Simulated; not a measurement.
# Sc2Al: a closer look at a trial structure, part 3 of 3

This session takes a relaxed cell of Sc2Al and sets out to see whether it has a gap, which orbitals make up the states near it and how charge is shared, tighten the relaxation, test it by its phonons and get its elastic tensor.

DFT PBE, scalar-relativistic, plane waves, PAW. The steps go on from the part before.

## Step 7: Elastic constants, atoms relaxed

The input, input.yaml:

```yaml
crystal:
  lattice:
    - [-1.5857820832, 1.5857820832, 6.37933177]
    - [1.5857820832, -1.5857820832, 6.37933177]
    - [1.5857820832, 1.5857820832, -6.37933177]
  atoms:
    - { symbol: Sc, position: [0.3455947758, 0.3455947758, 0.0] }
    - { symbol: Sc, position: [0.6544052242, 0.6544052242, 0.0] }
    - { symbol: Al, position: [0.0, 0.0, 0.0] }
basis:
  ecutwfc: 420
kpoints:
  mp_grid: { grid: [20, 20, 20] }
hamiltonian:
  xc: pbe
scf:
  occupations: { method: fermi_dirac, width: 0.15 }
output:
  forces: true
  stress: true
  eigenvalues: true
elastic:
  mode: relaxed_ion
  amplitude: 0.005
  stencil: two_point
```

Command:

```console
> dft run input.yaml --threads 1 --pin off --max-ram 2560MiB --backend cpu --events-out ev --progress --plain --runs-dir out
```

Log:

```text
Warning: RAYON_NUM_THREADS=1 ignored (pool sized by the plan → 1); use --threads N
band count auto-derived: 19 (N_el = 25.0; filled up to band 13; 17 by the electrons, moments and atoms)
Engine: dft, x86_64-unknown-linux-gnu
Pseudopotentials: kind: paw
Pseudopotential: Sc, paw, valence charge 11, recommended cutoff 420 eV (normal), Sc.paw
Pseudopotential: Al, paw, valence charge 3, recommended cutoff 420 eV (normal), Al.paw
Functional definition: PBE
  parameter kappa = 0.804
  parameter beta = 0.06672455060314922
  exchange = pbe_x(kappa = kappa, mu = beta*pi^2/3)
  correlation = pbe_c(beta = beta)
Crystal: 3 atoms, lattice volume = 64.169 Å³
Basis set: ecut = 420 eV, 1273 PW (Γ), exchange–correlation on 96×96×96 points (8 copies of the dense FFT grid, shifted against one another)
Bands: 19, of which v1, the nominal top of the filled ones, is band 13 counted from 1 (12 counted from 0)
Symmetry: 16 space group operations
Space group: I4/mmm (ITA 139), of the structure as read, at distance tolerance 4.0e-5 Å
k-points: 641 of 8000
Non-local potential: Sc, projectors of the file, l = 0: 3, l = 1: 2, l = 2: 3, l = 3: 1
Non-local potential: Al, projectors of the file, l = 0: 2, l = 1: 2, l = 2: 1
PAW form: soft (Blöchl's): semilocal exchange-correlation on the pseudo side does not see the compensation charge
PAW one-centre angular grid: Sc, 590 points (default); XC on 64 Gauss nodes
PAW one-centre angular grid: Al, 110 points (default); XC on 64 Gauss nodes
Initial density: superposition of atomic densities (neutral atoms: chi_scale 0, normalization atom), corrected by the library's trained network
Initial wavefunctions: pseudopotential atomic-orbital guess
Functional: x = pbe(κ = 0.804, μ = 0.2195149727645171), c = pbe(β = 0.06672455060314922)
SCF iter   1: F=—  HF=-4810.155053 eV  |F-HF|=—  |Δ(HF+E_count)|=         —  Δρ=2.66e-3  dr2=3.23e-3  ethr=1.77e-3  ⟨swp⟩=4.9  Hψ=50795  notcnv=0
preconditioner: auto → Kerker (q_TF=auto, 2.332 Å⁻¹)  [metal: Δε(μ)=0.002 eV  Ē_g=4.052 eV  σ=0.150 eV  W_gap=0.00  n_scr=12 (ndim 8)  ℏωp=13.9 eV  f_vac=0.000  D(μ)=3.00/eV (n_scr^D=24)]
SCF iter   2: F=—  HF=-4810.154680 eV  |F-HF|=—  |Δ(HF+E_count)|=   3.73e-4  Δρ=1.49e-3  dr2=1.12e-3  ethr=1.29e-5  ⟨swp⟩=1.7  Hψ=18598  notcnv=0
SCF iter   3: F=—  HF=-4810.154625 eV  |F-HF|=—  |Δ(HF+E_count)|=   5.48e-5  Δρ=2.34e-4  dr2=4.26e-5  ethr=4.48e-6  ⟨swp⟩=1.9  Hψ=13653  notcnv=0
SCF iter   4: F=—  HF=-4810.154624 eV  |F-HF|=—  |Δ(HF+E_count)|=   1.60e-6  Δρ=5.62e-5  dr2=1.71e-6  ethr=1.70e-7  ⟨swp⟩=1.9  Hψ=13268  notcnv=0
SCF iter   5: F=—  HF=-4810.154614 eV  |F-HF|=—  |Δ(HF+E_count)|=   9.75e-6  Δρ=1.13e-5  dr2=5.50e-8  ethr=6.83e-9  ⟨swp⟩=2.0  Hψ=16872  notcnv=0
SCF iter   6: F=—  HF=-4810.154614 eV  |F-HF|=—  |Δ(HF+E_count)|=   2.02e-8  Δρ=1.95e-6  dr2=2.24e-9  ethr=2.20e-10  ⟨swp⟩=2.2  Hψ=19268  notcnv=0
SCF iter   7: F=—  HF=-4810.154614 eV  |F-HF|=—  |Δ(HF+E_count)|=  4.91e-11  Δρ=4.35e-7  dr2=1.38e-10  ethr=8.97e-12  ⟨swp⟩=2.6  Hψ=19453  notcnv=0
SCF iter   8: F=—  HF=-4810.154614 eV  |F-HF|=—  |Δ(HF+E_count)|=  2.91e-11  Δρ=1.13e-7  dr2=9.86e-12  ethr=5.53e-13 (applied; sched 1.00e-12)  ⟨swp⟩=2.5  Hψ=19233  notcnv=0
SCF iter   9: F=—  HF=-4810.154614 eV  |F-HF|=—  |Δ(HF+E_count)|=  3.64e-12  Δρ=2.25e-8  dr2=4.28e-13  ethr=3.94e-14 (applied; sched 1.00e-12)  ⟨swp⟩=3.0  Hψ=23467  notcnv=0
SCF iter  10: F=-4810.154614 eV  HF=-4810.154614 eV  |F-HF|=9.09e-13  |Δ(HF+E_count)|=  9.09e-13  Δρ=4.53e-9  dr2=1.56e-14  ethr=1.00e-12  ⟨swp⟩=3.5  Hψ=32217  notcnv=0
the search or the solves at the SCF's close seem to have found levels that the self-consistency loop had missed (the run counts 1). By its estimate they hold 1.15e-12 electrons. The energies and the density leave them out; if the run goes on with those levels, later outputs use occupations computed again with them
SCF 1 converged in 10 iterations: F = -4810.154614 eV  dr2 = 1.56e-14
relax step   1: F+E_penalty+E_count = -4810.15461405 eV  Δ(F+E_penalty+E_count) = +0.000e0 eV  max|allowed force component| = 3.027e-4 eV/Å  Δτ_max = 0.0000 Å  (10 SCF iters, accepted)
[... from here on, the SCF cycles and remarks between the steps are left out ...]
relax step   2: F+E_penalty+E_count = -4810.15461405 eV  Δ(F+E_penalty+E_count) = -6.250e-9 eV  max|allowed force component| = 2.261e-4 eV/Å  Δτ_max = 0.0001 Å  (9 SCF iters, accepted)
relax step   3: F+E_penalty+E_count = -4810.15461406 eV  Δ(F+E_penalty+E_count) = -7.907e-9 eV  max|allowed force component| = 3.751e-8 eV/Å  Δτ_max = 0.0000 Å  (10 SCF iters, accepted)
relax step   1: F+E_penalty+E_count = -4810.15403778 eV  Δ(F+E_penalty+E_count) = +0.000e0 eV  max|allowed force component| = 4.007e-3 eV/Å  Δτ_max = 0.0000 Å  (10 SCF iters, accepted)
relax step   2: F+E_penalty+E_count = -4810.15404022 eV  Δ(F+E_penalty+E_count) = -2.442e-6 eV  max|allowed force component| = 6.429e-5 eV/Å  Δτ_max = 0.0006 Å  (7 SCF iters, accepted)
relax step   3: F+E_penalty+E_count = -4810.15404022 eV  Δ(F+E_penalty+E_count) = -6.285e-10 eV  max|allowed force component| = 3.532e-8 eV/Å  Δτ_max = 0.0000 Å  (11 SCF iters, accepted)
relax step   1: F+E_penalty+E_count = -4810.15404538 eV  Δ(F+E_penalty+E_count) = +0.000e0 eV  max|allowed force component| = 3.987e-3 eV/Å  Δτ_max = 0.0000 Å  (10 SCF iters, accepted)
relax step   2: F+E_penalty+E_count = -4810.15404787 eV  Δ(F+E_penalty+E_count) = -2.492e-6 eV  max|allowed force component| = 1.232e-4 eV/Å  Δτ_max = 0.0006 Å  (8 SCF iters, accepted)
relax step   3: F+E_penalty+E_count = -4810.15404788 eV  Δ(F+E_penalty+E_count) = -2.379e-9 eV  max|allowed force component| = 1.602e-8 eV/Å  Δτ_max = 0.0000 Å  (11 SCF iters, accepted)
relax step   1: F+E_penalty+E_count = -4810.15416280 eV  Δ(F+E_penalty+E_count) = +0.000e0 eV  max|allowed force component| = 7.206e-3 eV/Å  Δτ_max = 0.0000 Å  (10 SCF iters, accepted)
relax step   2: F+E_penalty+E_count = -4810.15417063 eV  Δ(F+E_penalty+E_count) = -7.827e-6 eV  max|allowed force component| = 1.812e-4 eV/Å  Δτ_max = 0.0011 Å  (8 SCF iters, accepted)
relax step   3: F+E_penalty+E_count = -4810.15417063 eV  Δ(F+E_penalty+E_count) = -4.949e-9 eV  max|allowed force component| = 9.745e-8 eV/Å  Δτ_max = 0.0000 Å  (11 SCF iters, accepted)
relax step   1: F+E_penalty+E_count = -4810.15417713 eV  Δ(F+E_penalty+E_count) = +0.000e0 eV  max|allowed force component| = 7.054e-3 eV/Å  Δτ_max = 0.0000 Å  (10 SCF iters, accepted)
relax step   2: F+E_penalty+E_count = -4810.15418499 eV  Δ(F+E_penalty+E_count) = -7.860e-6 eV  max|allowed force component| = 3.422e-4 eV/Å  Δτ_max = 0.0011 Å  (8 SCF iters, accepted)
relax step   3: F+E_penalty+E_count = -4810.15418501 eV  Δ(F+E_penalty+E_count) = -1.855e-8 eV  max|allowed force component| = 2.447e-7 eV/Å  Δτ_max = 0.0001 Å  (11 SCF iters, accepted)
relax step   1: F+E_penalty+E_count = -4810.15425190 eV  Δ(F+E_penalty+E_count) = +0.000e0 eV  max|allowed force component| = 5.289e-3 eV/Å  Δτ_max = 0.0000 Å  (9 SCF iters, accepted)
relax step   2: F+E_penalty+E_count = -4810.15425710 eV  Δ(F+E_penalty+E_count) = -5.203e-6 eV  max|allowed force component| = 1.477e-3 eV/Å  Δτ_max = 0.0014 Å  (7 SCF iters, accepted)
relax step   3: F+E_penalty+E_count = -4810.15425754 eV  Δ(F+E_penalty+E_count) = -4.425e-7 eV  max|allowed force component| = 1.399e-6 eV/Å  Δτ_max = 0.0003 Å  (7 SCF iters, accepted)
relax step   1: F+E_penalty+E_count = -4810.15425190 eV  Δ(F+E_penalty+E_count) = +0.000e0 eV  max|allowed force component| = 5.289e-3 eV/Å  Δτ_max = 0.0000 Å  (9 SCF iters, accepted)
relax step   2: F+E_penalty+E_count = -4810.15425753 eV  Δ(F+E_penalty+E_count) = -5.636e-6 eV  max|allowed force component| = 2.502e-4 eV/Å  Δτ_max = 0.0011 Å  (7 SCF iters, accepted)
relax step   3: F+E_penalty+E_count = -4810.15425754 eV  Δ(F+E_penalty+E_count) = -9.669e-9 eV  max|allowed force component| = 2.570e-7 eV/Å  Δτ_max = 0.0000 Å  (11 SCF iters, accepted)
relax step   1: F+E_penalty+E_count = -4810.15440162 eV  Δ(F+E_penalty+E_count) = +0.000e0 eV  max|allowed force component| = 1.483e-4 eV/Å  Δτ_max = 0.0000 Å  (9 SCF iters, accepted)
relax step   2: F+E_penalty+E_count = -4810.15440163 eV  Δ(F+E_penalty+E_count) = -3.399e-9 eV  max|allowed force component| = 9.629e-8 eV/Å  Δτ_max = 0.0000 Å  (10 SCF iters, accepted)
relax step   1: F+E_penalty+E_count = -4810.15440162 eV  Δ(F+E_penalty+E_count) = +0.000e0 eV  max|allowed force component| = 1.483e-4 eV/Å  Δτ_max = 0.0000 Å  (9 SCF iters, accepted)
relax step   2: F+E_penalty+E_count = -4810.15440162 eV  Δ(F+E_penalty+E_count) = -1.492e-9 eV  max|allowed force component| = 1.111e-4 eV/Å  Δτ_max = 0.0000 Å  (10 SCF iters, accepted)
relax step   3: F+E_penalty+E_count = -4810.15440163 eV  Δ(F+E_penalty+E_count) = -1.910e-9 eV  max|allowed force component| = 1.637e-9 eV/Å  Δτ_max = 0.0000 Å  (11 SCF iters, accepted)
iter 1 solved again at ethr=2.97e-12 eV; its pass at ethr=3.10e-3 eV (dr2=7.43e-10 eV) is discarded
SCF iter   1: F=—  HF=-4810.154401 eV  |F-HF|=—  |Δ(HF+E_count)|=         —  Δρ=9.02e-7  dr2=8.15e-10  ethr=2.97e-12  ⟨swp⟩=2.0  Hψ=114024  notcnv=0
SCF iter   2: F=—  HF=-4810.154402 eV  |F-HF|=—  |Δ(HF+E_count)|=   1.05e-6  Δρ=3.75e-7  dr2=1.43e-10  ethr=2.97e-12  ⟨swp⟩=3.0  Hψ=42177  notcnv=0
SCF iter   3: F=—  HF=-4810.154402 eV  |F-HF|=—  |Δ(HF+E_count)|=  3.64e-12  Δρ=2.57e-7  dr2=6.64e-11  ethr=5.74e-13 (applied; sched 1.00e-12)  ⟨swp⟩=1.0  Hψ=22154  notcnv=0
SCF iter   4: F=—  HF=-4810.154402 eV  |F-HF|=—  |Δ(HF+E_count)|=    0.00e0  Δρ=1.59e-7  dr2=2.52e-11  ethr=2.66e-13 (applied; sched 1.00e-12)  ⟨swp⟩=1.0  Hψ=22154  notcnv=0
SCF iter   5: F=—  HF=-4810.154402 eV  |F-HF|=—  |Δ(HF+E_count)|=  9.09e-13  Δρ=1.25e-7  dr2=1.56e-11  ethr=1.01e-13 (applied; sched 1.00e-12)  ⟨swp⟩=1.0  Hψ=22154  notcnv=0
SCF iter   6: F=—  HF=-4810.154402 eV  |F-HF|=—  |Δ(HF+E_count)|=  9.09e-13  Δρ=1.16e-7  dr2=1.35e-11  ethr=6.24e-14 (applied; sched 1.00e-12)  ⟨swp⟩=1.0  Hψ=22154  notcnv=0
SCF iter   7: F=—  HF=-4810.154402 eV  |F-HF|=—  |Δ(HF+E_count)|=    0.00e0  Δρ=8.87e-8  dr2=7.87e-12  ethr=5.40e-14 (applied; sched 1.00e-12)  ⟨swp⟩=1.0  Hψ=22154  notcnv=0
SCF iter   8: F=—  HF=-4810.154402 eV  |F-HF|=—  |Δ(HF+E_count)|=  9.09e-13  Δρ=4.28e-8  dr2=1.82e-12  ethr=3.15e-14 (applied; sched 1.00e-12)  ⟨swp⟩=1.0  Hψ=22170  notcnv=0
SCF iter   9: F=—  HF=-4810.154402 eV  |F-HF|=—  |Δ(HF+E_count)|=  9.09e-13  Δρ=2.41e-8  dr2=5.82e-13  ethr=7.28e-15 (applied; sched 1.00e-12)  ⟨swp⟩=1.0  Hψ=22162  notcnv=0
iter 10 did not close the SCF: its close was put off for the readings that it lacked (scf_convergence_deferred on its scf_iter line)
SCF iter  10: F=-4810.154402 eV  HF=-4810.154402 eV  |F-HF|=9.09e-13  |Δ(HF+E_count)|=    0.00e0  Δρ=1.93e-9  dr2=2.45e-15  ethr=2.33e-15 (applied; sched 1.00e-12)  ⟨swp⟩=2.0  Hψ=26963  notcnv=0
iter 11 did not close the SCF: its close was put off for the readings that it lacked (scf_convergence_deferred on its scf_iter line)
SCF iter  11: F=-4810.154402 eV  HF=-4810.154402 eV  |F-HF|=9.09e-13  |Δ(HF+E_count)|=    0.00e0  Δρ=1.11e-9  dr2=9.34e-16  ethr=4.00e-16 (applied; sched 1.00e-12)  ⟨swp⟩=1.0  Hψ=22154  notcnv=0
iter 12 did not close the SCF: its close was put off for the readings that it lacked (scf_convergence_deferred on its scf_iter line)
SCF iter  12: F=-4810.154402 eV  HF=-4810.154402 eV  |F-HF|=0.00e0  |Δ(HF+E_count)|=    0.00e0  Δρ=1.30e-10  dr2=1.63e-17  ethr=4.00e-16 (applied; sched 1.00e-12)  ⟨swp⟩=1.0  Hψ=22154  notcnv=0
iter 13 did not close the SCF: its close was put off for the readings that it lacked (scf_convergence_deferred on its scf_iter line)
SCF iter  13: F=-4810.154402 eV  HF=-4810.154402 eV  |F-HF|=1.82e-12  |Δ(HF+E_count)|=    0.00e0  Δρ=3.06e-11  dr2=4.57e-19  ethr=4.00e-16 (applied; sched 1.00e-12)  ⟨swp⟩=1.0  Hψ=22154  notcnv=0
SCF iter  14: F=-4810.154402 eV  HF=-4810.154402 eV  |F-HF|=1.82e-12  |Δ(HF+E_count)|=    0.00e0  Δρ=1.12e-11  dr2=8.56e-20  ethr=1.00e-12  ⟨swp⟩=1.0  Hψ=48972  notcnv=0
SCF 35 converged in 14 iterations: F = -4810.154402 eV  dr2 = 8.56e-20
SCF converged after 14 iterations
Free energy (F): -4810.154614 eV
Harris-Foulkes:  -4810.154614 eV  (|F-HF|=1.82e-12)
Internal energy: -4809.931897 eV  (E = F + TS)
E sigma→0 (E₀):  -4810.043255 eV
Entropy (-TS):   -0.222717 eV (-74.239 meV/atom)
Fermi energy:    9.093399 eV
--- Per-component energies (eV) ---
  E_band       = -326.503338
  E_kinetic    = 544.091636
  E_local      = -1849.143856  (includes V_loc(G=0)·N_el)
  E_nonlocal   = 176.718415
  E_hartree    = 662.410989
  E_xc         = -248.196869
  E_vxc        = -286.998316  (∫ρ·V_xc dr)
  E_paw        = -2378.520509  (= ΣΔE_a)
  E_vpaw       = -235.993213  (= ΣTr[D̂ρ^β])
  E_aug_tail   = 0.000018  (compensation charges beyond the density's cutoff)
  E_ewald      = -1717.291721
  E_smearing   = -0.222717  (= −TS)
  E_closure    = -0.000000  (closes the sum)
  Σ components = -4810.154614   (vs F -4810.154614, Δ=0.00e0)
--- Forces (eV/Å), atoms counted from 1 ---
  atom   1  Sc    -0.00000000     0.00000000    -0.00000004
  atom   2  Sc     0.00000000     0.00000000     0.00000004
  atom   3  Al     0.00000000    -0.00000000    -0.00000000
  max |Σ_I F_I| component: 5.20e-18 eV/Å
--- Stress (GPa, compression-positive) ---
       -0.001208      -0.000000      -0.000000
       -0.000000      -0.001208       0.000000
       -0.000000       0.000000       0.003229
  P = ⅓ Tr σ = 0.0003 GPa (0.003 kbar)
--- Band table (eV; the first three rows and the last of 641) ---
  k-point 0: bands = ["-40.3057", "-40.2721", "-19.0321", "-18.8332", "-18.8095", "-18.8095", "-18.7575", "-18.7575", "1.5236", "5.8494", "6.4334", "8.9340", "9.5392", "10.5670", "10.7901", "11.3215", "11.3215", "11.6669", "11.6669"]
  k-point 1: bands = ["-40.3039", "-40.2711", "-19.0290", "-18.8428", "-18.8160", "-18.8054", "-18.7654", "-18.7631", "1.5992", "5.9268", "6.4882", "8.9671", "9.5221", "10.4542", "10.6690", "11.2604", "11.4983", "11.6077", "11.7530"]
  k-point 2: bands = ["-40.2987", "-40.2682", "-19.0202", "-18.8626", "-18.8350", "-18.8015", "-18.7878", "-18.7794", "1.8232", "6.1523", "6.6476", "9.0650", "9.4497", "10.2232", "10.4913", "11.0901", "11.4800", "11.7781", "11.8162"]
  k-point 640: bands = ["-40.3047", "-40.2731", "-19.0113", "-18.8547", "-18.8106", "-18.8106", "-18.7563", "-18.7563", "1.8106", "4.3558", "7.9560", "8.7628", "9.7860", "9.9847", "10.9054", "10.9054", "11.7096", "12.3779", "12.3779"]
--- Elastic constants: 4 strain directions × 2 members + reference (group order 16) ---
  dense FFT box of the reference and of every strained cell: 48×48×48
  strains applied: 11, 33, 23, 12; error gains: componentwise 1.00 (the most a stress slope's error grows in a printed constant), spectral 1.41 (1 for all six strains in a standard setting)
  reference relaxed by the batch: 3 steps; max|allowed force component| 3.03e-4 eV/Å at the deck's positions, 3.75e-8 at the last accepted step, 3.87e-8 by the solve of record
  largest displacement 4.7e-5 Å; the constants are those of the deck's cell at these positions:
  atoms:
    - { symbol: Sc, position: [0.345598442021856, 0.345598442021856, -1.9371883455448763e-36] }
    - { symbol: Sc, position: [0.6544015579781441, 0.6544015579781441, -4.2558841917939925e-35] }
    - { symbol: Al, position: [5.138020039007902e-35, -5.4505801552425143e-36, 4.4496030263484796e-35] }
  C = ∂σ_k/∂η_j (tension-positive GPa; Voigt order 11 22 33 23 13 12):
       114.039     23.662     59.420     -0.000     -0.000      0.000
        23.662    114.039     59.420     -0.000     -0.000      0.000
        59.422     59.422     87.094     -0.000     -0.000      0.000
        -0.000      0.000      0.000     71.223      0.000      0.000
         0.000     -0.000     -0.000      0.000     71.223      0.000
         0.000     -0.000     -0.000      0.000     -0.000     42.453
  reference stress σ⁰ (GPa):      0.001      0.001     -0.003     -0.000      0.000      0.000
  C* (energy form; C + prestress term) asymmetry max|C*_kj − C*_jk| = 2.019e-3 GPa — a small one proves nothing (zero by symmetry where the batch's group is 432, −43m or m−3m); a large one is finite-difference/SCF noise where every solve meets its electron count
  moduli (Voigt/Reuss/Hill, GPa): K = 66.69/66.45/66.57   G = 48.49/32.28/40.38   E = 100.78   ν = 0.248
  mechanically stable: yes (min eigenvalue of sym C = 24.64 GPa)
  the stresses are not corrected for the forces that the relaxations left standing (`elastic.f_tol`)
  strain η (Voigt 11):  stress-route row diagonal C_11 = 114.04 GPa, energy-path curvature d²(F+E_count+ΔE)/dδ²/Ω₀ = 114.04 GPa
         δ    σ_11 (GPa)             F (eV)   n_scf  n_hpsi   n_pw
    -5.000e-3      -0.5778       -4810.1540402      13  449091   1269   relax 3 steps, max|allowed force component| 3.53e-8 eV/Å
     5.000e-3       0.5626       -4810.1540479      14  472793   1285   relax 3 steps, max|allowed force component| 1.60e-8 eV/Å
  strain η (Voigt 33):  stress-route row diagonal C_33 = 87.09 GPa, energy-path curvature d²(F+E_count+ΔE)/dδ²/Ω₀ = 87.10 GPa
         δ    σ_33 (GPa)             F (eV)   n_scf  n_hpsi   n_pw
    -5.000e-3      -0.4407       -4810.1541706      14  261337   1269   relax 3 steps, max|allowed force component| 9.74e-8 eV/Å
     5.000e-3       0.4302       -4810.1541850      14  259574   1289   relax 3 steps, max|allowed force component| 2.45e-7 eV/Å
  strain η (Voigt 23):  stress-route row diagonal C_44 = 71.22 GPa, energy-path curvature d²(F+E_count+ΔE)/dδ²/Ω₀ = 71.23 GPa
         δ    σ_23 (GPa)             F (eV)   n_scf  n_hpsi   n_pw
    -5.000e-3      -0.3561       -4810.1542575      13  818040   1275   relax 3 steps, max|allowed force component| 1.40e-6 eV/Å
     5.000e-3       0.3561       -4810.1542575      14  856876   1275   relax 3 steps, max|allowed force component| 2.57e-7 eV/Å
  strain η (Voigt 12):  stress-route row diagonal C_66 = 42.45 GPa, energy-path curvature d²(F+E_count+ΔE)/dδ²/Ω₀ = 42.46 GPa
         δ    σ_12 (GPa)             F (eV)   n_scf  n_hpsi   n_pw
    -5.000e-3      -0.2123       -4810.1544016      14  472671   1277   relax 2 steps, max|allowed force component| 9.63e-8 eV/Å
     5.000e-3       0.2123       -4810.1544016      14  472676   1277   relax 3 steps, max|allowed force component| 1.64e-9 eV/Å
```

It took 15 min on 1 thread of AMD EPYC 9R45 (Zen 5), shared host; peak memory 2.5 GiB.

Derived from the tensor and the density, 3.025 g/cm³, with v_l = √((B+4G/3)/ρ), v_t = √(G/ρ), v_m = [(2/v_t³+1/v_l³)/3]^(−1/3) and Θ = (ħ/k_B)·v_m·(6π²n/V)^(1/3):

| quantity | value |
| --- | --- |
| bulk modulus B | 66.6 GPa |
| shear modulus G | 40.4 GPa |
| B/G | 1.65 |
| universal anisotropy index | 2.51 |
| sound speeds v_l, v_t | 6309, 3654 m/s |
| Debye temperature Θ | 435 K |

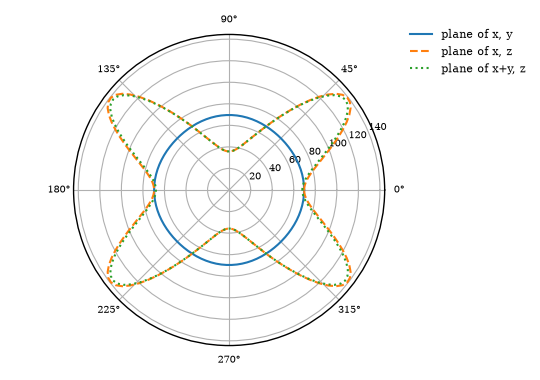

Young's modulus (GPa, as the radius) by direction in planes through the Cartesian axes; the angle runs from the first direction named to the second, and planes that repeat another are left out.

## Step 8: Results

The summary covers parts 1 to 3.

| quantity | value |
| --- | --- |
| gap | none (metal) |
| states at the Fermi level | 2.86 per eV per cell |
| optical modes at Γ | 173 to 271 cm⁻¹ |
| C11, C12, C44 (relaxed-ion) | 114, 24, 71 GPa |
| C33, C13, C66 (relaxed-ion) | 87, 59, 42 GPa |
| B, G, E (Hill) (relaxed-ion) | 67, 40, 101 GPa |
| Poisson ratio (relaxed-ion) | 0.25 |
| Debye temperature | 435 K |

It comes out metallic. Of the projected weight within 0.25 eV of the Fermi level, the largest part is Sc 3d (85 %). No zone-centre mode is imaginary. That tests stability at Γ alone. The tensor is positive definite (least eigenvalue 25 GPa), so the crystal resists every homogeneous strain. B/G = 1.65 lies under 1.75, which by Pugh's rule of thumb suggests brittle behaviour; Young's modulus ranges from about 36 to 139 GPa with direction. For a metal these values are sensitive to the k mesh.
